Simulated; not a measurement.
C7H8OSi

The calculation's input:

```
crystal:
  periodic: [false, false, false]
  atoms:
    - {symbol: C, position_ang: [-0.712480, -1.787710, 0.000000]}
    - {symbol: C, position_ang: [-1.463190, -0.692980, 0.000000]}
    - {symbol: C, position_ang: [-0.974110, 0.746540, -0.000000]}
    - {symbol: C, position_ang: [-0.182880, 0.993460, 1.262520]}
    - {symbol: C, position_ang: [1.043590, 0.513140, 1.431360]}
    - {symbol: Si, position_ang: [1.636060, -0.553320, -0.000000]}
    - {symbol: C, position_ang: [1.043590, 0.513140, -1.431360]}
    - {symbol: C, position_ang: [-0.182880, 0.993460, -1.262520]}
    - {symbol: O, position_ang: [0.632490, -1.869280, -0.000000]}
    - {symbol: H, position_ang: [-1.174010, -2.769640, 0.000000]}
    - {symbol: H, position_ang: [-2.533590, -0.830010, -0.000000]}
    - {symbol: H, position_ang: [-1.852770, 1.397450, -0.000000]}
    - {symbol: H, position_ang: [-0.688340, 1.569390, 2.028920]}
    - {symbol: H, position_ang: [1.581610, 0.700160, 2.348370]}
    - {symbol: H, position_ang: [2.933610, -1.193370, -0.000000]}
    - {symbol: H, position_ang: [1.581610, 0.700160, -2.348370]}
    - {symbol: H, position_ang: [-0.688340, 1.569390, -2.028920]}
basis:
  gaussian:
    orbitals: aug-cc-pVDZ
accuracy: low
output:
  orbitals: {seedname: orbitals}
hamiltonian:
  xc: hf
```

Run with:

```sh
dft run run.yaml --threads 8 --pin off --max-ram 17400MiB --events-out events.jsonl --progress --plain --runs-dir runs
```

Geometry: GFN2-xTB.

The calculation used an electronic-structure code, isolated molecule in a Gaussian basis; Hartree-Fock.

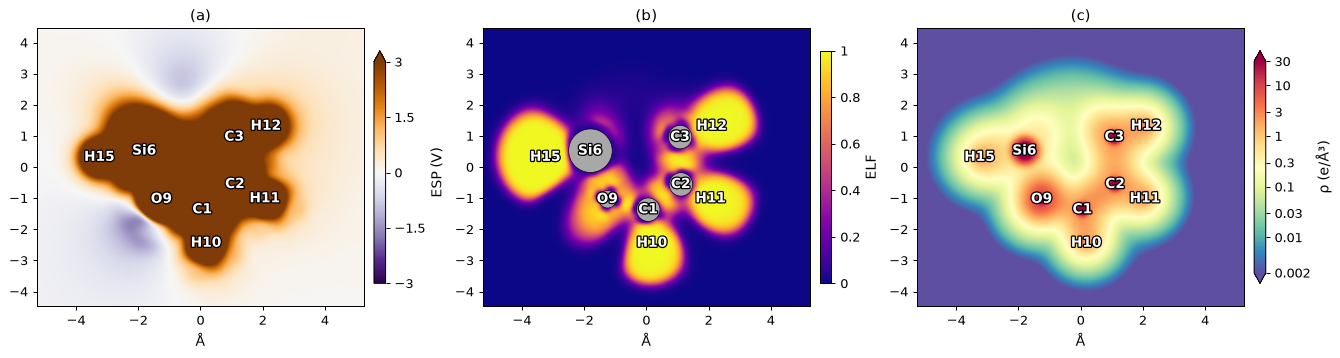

Figure 1. (a) electrostatic potential; (b) electron localisation function; (c) electron density on the plane of atoms C2, C1 and O9. Grey discs cover the atomic cores in the ELF map.

> What do the fields say about this system?

- Atoms in the plane: C, Si, O and H.
- C–C (1.33 Å): ρ is about 2.4 e/Å³ halfway; the ELF peaks at about 0.95 between the atoms; a multiple bond.
- C–O (1.35 Å): ρ is about 2.4 e/Å³ halfway; the ELF peaks at about 0.95 between the atoms (a shared but strongly polarised pair).
- Si–O (1.65 Å): ρ at the midpoint is about 1.1 e/Å³; the ELF peaks at about 0.90 between the atoms; a polar covalent bond.
- C–H (1.08 Å): ρ at the midpoint is about 2 e/Å³; the ELF climbs to about 1 towards the hydrogen, as it does in any bond to H (an ordinary covalent bond to hydrogen).
- C–C (1.52 Å): the density is about 1.7 e/Å³ at the midpoint; the ELF peaks at about 1 between the atoms, as expected for a shared electron pair.
- The ELF also peaks beside O9, away from the bonds: lone-pair regions.
- In this plane, outside the dense part of the molecule, the potential is most negative (−1.6 V) near O9.

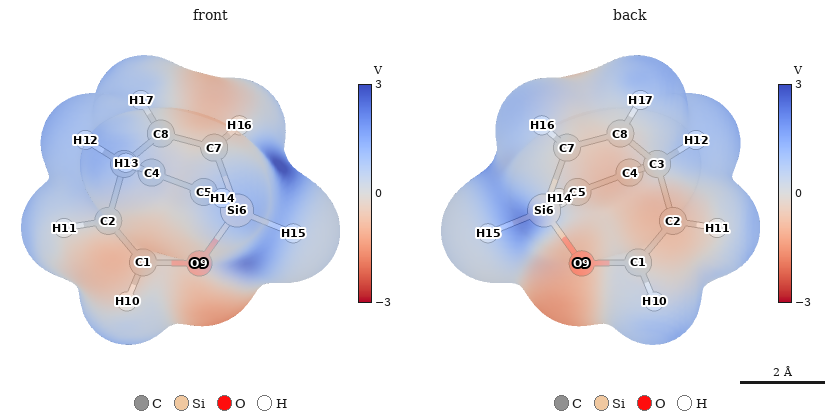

Figure 2. The electrostatic potential painted on the density surface at 0.004 e/bohr³, seen from the front and from behind; the colour scale runs from red (negative) to blue (positive).

> Describe the electrostatic potential map.

The most negative region (about −1.5 V) lies over O9, the most positive (about +2.8 V) over Si6. O9 is a likely acceptor of a hydrogen bond.

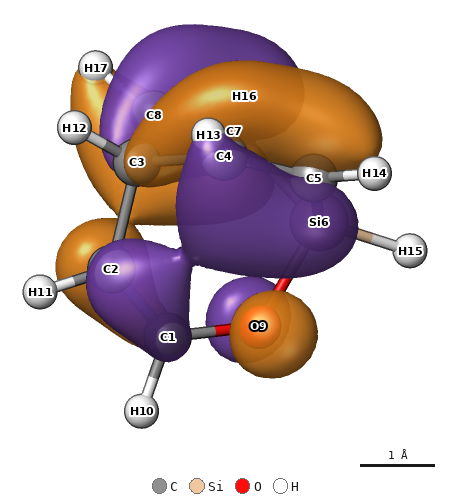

Figure 3. The HOMO−1 at ±0.1 Å⁻³ᐟ² (orange and purple are the two phases), seen at a tilt.

> Describe this orbital and give its energy.

It lies mainly on C4 (about 20 %), C8 (about 20 %), C5 (about 15 %), C7 (about 15 %), O9 (about 5 %) and C2 (about 5 %). Its energy is −9.86 eV.

Timing: the run behind this (17 atoms in its input) needed 1.7 s (wall time) on 8 threads of Intel Xeon 6975P-C (Granite Rapids). The host was shared, so the time is rough. The program was a development build.
